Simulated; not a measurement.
# La⁴⁺ in [Kr] 4d9 5s2 5p5 6p1: an all-electron calculation

Aim: the levels, the sizes of the orbitals and the parts of the energy of the lanthanum ion La4+.

The numbers are computed with a radial shooting solver on a logarithmic mesh, Libxc functionals (Dirac Kohn-Sham, PBEsol, spin-unpolarised, spherical densities, point nucleus; open shells are shared between the two j in proportion to 2j + 1), except any that are marked as measured or tabulated.

## 1. The atom as given

| Quantity | Value |
| --- | --- |
| element | lanthanum (Z = 57) |
| charge | +4 |
| electrons | 53 |
| configuration | [Kr] 4d9 5s2 5p5 6p1 |

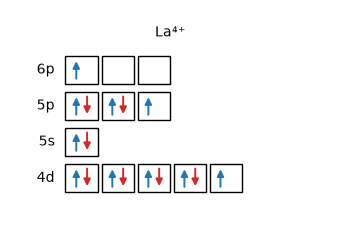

Occupation of the outer shells (arrows by Hund's rule).

In the logs a row gives level, spin channel, occupation and eigenvalue; Etot, Ekin, Encl (electron-nucleus), Eh (Hartree) and Exc are energies, all in hartree; err is the last residual, it the number of iterations.

## 2. Self-consistent calculation

The run's settings:

```text
Z 57
configuration [Kr] 4d9 5s2 5p5 6p1
relativity Dirac
functional pbe_sol,pbe_sol
spin unpolarised
j_filling average
nucleus point
c 137.035999084
```

Started as:

```sh
$ python run_ks.py task.json out
```

All runs below come from this command, one after another.

Output:

```text
1s1/2   1   2.0000       -1424.40208302
2s1/2   1   2.0000        -228.48523748
2p1/2   1   2.0000        -215.62762764
2p3/2   1   4.0000        -200.45613480
3s1/2   1   2.0000         -50.50887043
3p1/2   1   2.0000         -45.09009514
3p3/2   1   4.0000         -42.13074489
3d3/2   1   4.0000         -32.63899164
3d5/2   1   6.0000         -32.00522382
4s1/2   1   2.0000         -11.75447118
4p1/2   1   2.0000          -9.75077147
4p3/2   1   4.0000          -9.10801007
4d3/2   1   3.6000          -5.81218477
4d5/2   1   5.4000          -5.69848047
5s1/2   1   2.0000          -3.03803259
5p1/2   1   1.6667          -2.43590048
5p3/2   1   3.3333          -2.31774005
6p1/2   1   0.3333          -0.97903756
6p3/2   1   0.6667          -0.95051986
Etot -8486.47784559145
Ekin 9082.838986585548
Encl -20548.800280786523
Eh 3177.9479551455697
Exc -198.46450653604427
err 1.0197189916106002e-08
it 14
```

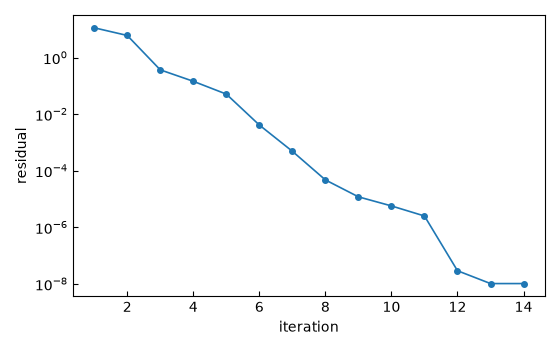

Residual of the self-consistent cycle.

## 3. Radial structure

Sizes of the orbitals, from the radial functions (bohr):

```tsv
level	occupation	energy (eV)	<r>	outermost maximum (interpolated)	90 % within	nodes
1s1/2	2	-38760	0.02507	0.0161	0.0452	0
2s1/2	2	-6217.4	0.1070	0.0911	0.166	1
2p1/2	2	-5867.5	0.08992	0.0695	0.148	0
2p3/2	4	-5454.7	0.09602	0.0747	0.156	0
3s1/2	2	-1374.4	0.2849	0.261	0.419	2
3p1/2	2	-1227.0	0.2747	0.247	0.413	1
3p3/2	4	-1146.4	0.2867	0.259	0.430	1
3d3/2	4	-888.15	0.2576	0.208	0.404	0
3d5/2	6	-870.91	0.2614	0.211	0.409	0
4s1/2	2	-319.86	0.6505	0.607	0.934	3
4p1/2	2	-265.33	0.6695	0.617	0.973	2
4p3/2	4	-247.84	0.6957	0.641	1.01	2
4d3/2	3.6	-158.16	0.7489	0.662	1.12	1
4d5/2	5.4	-155.06	0.7579	0.670	1.13	1
5s1/2	2	-82.669	1.467	1.36	2.08	4
5p1/2	1.66667	-66.284	1.597	1.47	2.28	3
5p3/2	3.33333	-63.069	1.655	1.52	2.36	3
6p1/2	0.333333	-26.641	3.402	3.27	4.75	4
6p3/2	0.666667	-25.865	3.495	3.37	4.87	4
```

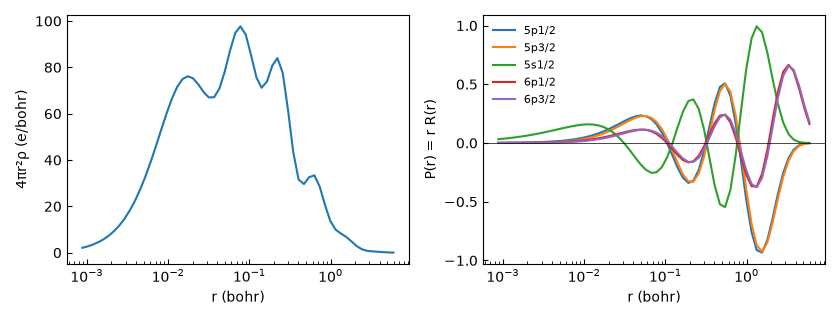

Left: shells in the radial density. Right: radial functions of the outer levels.

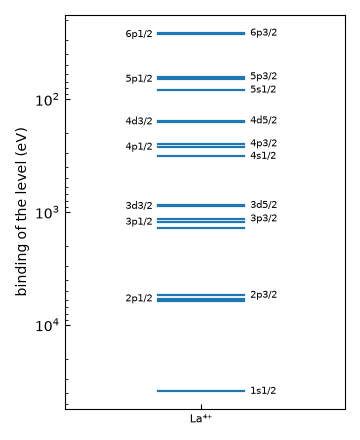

Level scheme on a logarithmic scale; filled levels blue, empty ones red.

Slater integrals of the outer shells (eV):

```tsv
integral	shells	value
F0	6p3/2, 6p3/2	6.983
F2	6p3/2, 6p3/2	3.859
F0	6p3/2, 6p1/2	7.075
F2	6p3/2, 6p1/2	3.903
G0	6p3/2, 6p1/2	7.030
G2	6p3/2, 6p1/2	3.889
F0	6p3/2, 5p3/2	8.551
F2	6p3/2, 5p3/2	2.694
G0	6p3/2, 5p3/2	0.517
G2	6p3/2, 5p3/2	0.729
```

X-ray form factor f at sin θ/λ (1/Å): 0.05: 52.21, 0.15: 47.46, 0.25: 41.74, 0.4: 34.21, 0.6: 27.15, 1: 18.61, 1.5: 13.45.

## 4. What came out

| quantity | value |
| --- | --- |
| total energy | -8486.4778 hartree |
| exchange-correlation share of it | 2.34 % |
| −T/E | 1.0703 |
| highest occupied level | 6p3/2, -25.865 eV |
| most extended occupied level | 6p3/2, <r> = 3.49 bohr |
| radius at density 0.001 e/bohr³ | 4.39 bohr |
| maxima of the radial density | 4 |

What this shows: The radial density shows 4 maxima for 6 occupied principal shells; where shells overlap, one shows as a shoulder or not at all. Relativity lifts −T/E to 1.070. This is not the tabulated ground configuration, so its levels and sizes aren't those of the ground state, and no measured value stands beside it.

Cost: the run behind this took 0.17 s of wall time on one thread (processor not recorded).
